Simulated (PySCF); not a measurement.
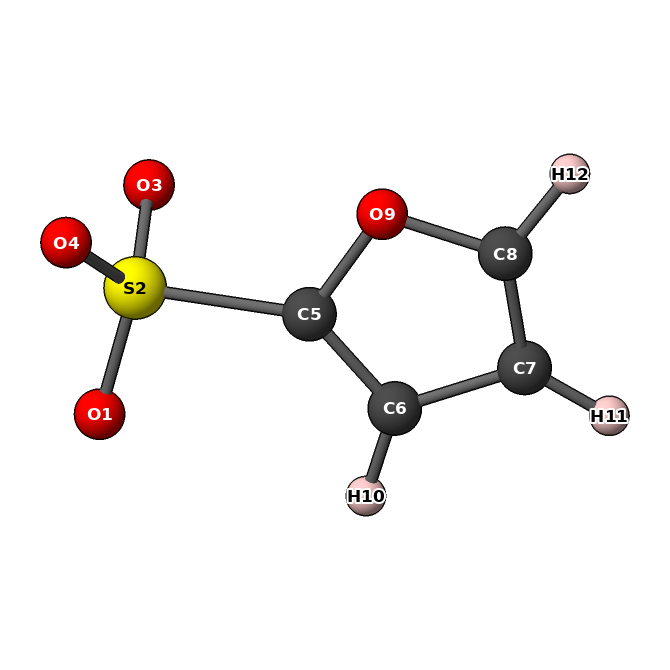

The questions are on isotropic NMR shieldings of the O atoms. The species has charge −1 and is a spin singlet. Geometry: a frame of a GFN2-xTB molecular-dynamics simulation, not a minimum. Method: GIAO PBE0/pcSseg-1 NMR shielding, non-relativistic, gas phase (PySCF 2.14.0).

Q: Which O atom is the most shielded (lowest chemical shift)?

A: O4 (110.0 ppm).

Q: Which O atom is the least shielded (highest chemical shift)?

A: O9 (9.5 ppm).

Q: How wide is the range of O shifts?

A: 100.5 ppm.

Give the isotropic NMR shieldings of the O atoms atom by atom.

```json
{"atom": "O1", "σ (ppm)": "108.0"}
{"atom": "O3", "σ (ppm)": "82.5"}
{"atom": "O4", "σ (ppm)": "110.0"}
{"atom": "O9", "σ (ppm)": "9.5"}
```

The PBE0/pcSseg-1 NMR shielding run behind this (12 atoms in its input) needed 28 s (wall time) on one thread of Intel Xeon Platinum 8259CL, with a peak memory of 0.81 GiB. The host was shared with other jobs.
